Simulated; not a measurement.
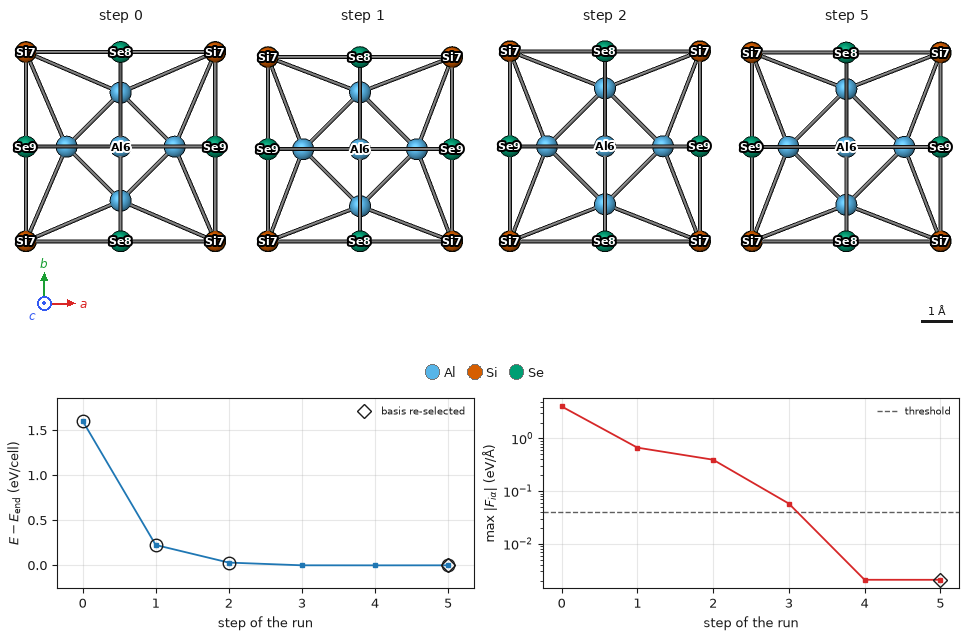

Frames of a relaxation of solid Al$_{6}$SiSe$_{3}$ (a generated structure, set up in Pm-3m) (coarse preliminary run), marked on the history of the run. The picture is a ball-and-stick view of the cell of the calculation, seen along the c axis.

These are results of an electronic-structure code, DFT PBE, scalar-relativistic, plane waves, PAW, not measurements. Set-up: plane-wave cutoff 420 eV; k-point mesh 4 × 4 × 4; occupations gaussian; smearing width 0.1 eV; no spin polarisation; cell and atoms relaxed; force threshold 0.04 eV/Å; at most 70 steps.

### What happens along the run?

The largest moves relative to the cell, 0.13 Å, are those of Al atoms. Si and Se stay in place. The drawn cell changes as follows: a = b = c 6.108 → 6.090 Å (−0.3 %); the volume changes by −0.9 %. Near-neighbour distances that change, for instance: Al–Al 2.621 → 2.351 Å, Al–Al 2.466 → 2.644 Å, Al–Se 3.323 → 3.264 Å, Se–Si 3.054 → 3.045 Å. The space group stays Pm-3m (No. 221). The energy falls by 1.606 eV per cell of the calculation in 4 accepted moves (5 points after the start). The largest force component goes from 4.1 to 0.0021 eV/Å. Pressure: 1.47 GPa at the start and 0.01 GPa at the end. At 1 point the geometry stayed and the basis and grid were re-selected for the new cell (energy shift of 0.4 meV per cell of the calculation at most each time). Cost: 43 s on 1 thread of Arm Neoverse V2 (shared host), peak memory 0.48 GiB. Energy changes below include the shifts from bases selected anew. From step 0 to 1: Al atoms move most (0.14 Å), volume −7.9 %, energy −1.380 eV per cell of the calculation. From step 1 to 2: Al atoms move most (0.02 Å), volume +9.9 %, energy −0.196 eV per cell of the calculation. From step 2 to 5: volume −2.1 %, energy −30.4 meV per cell of the calculation.
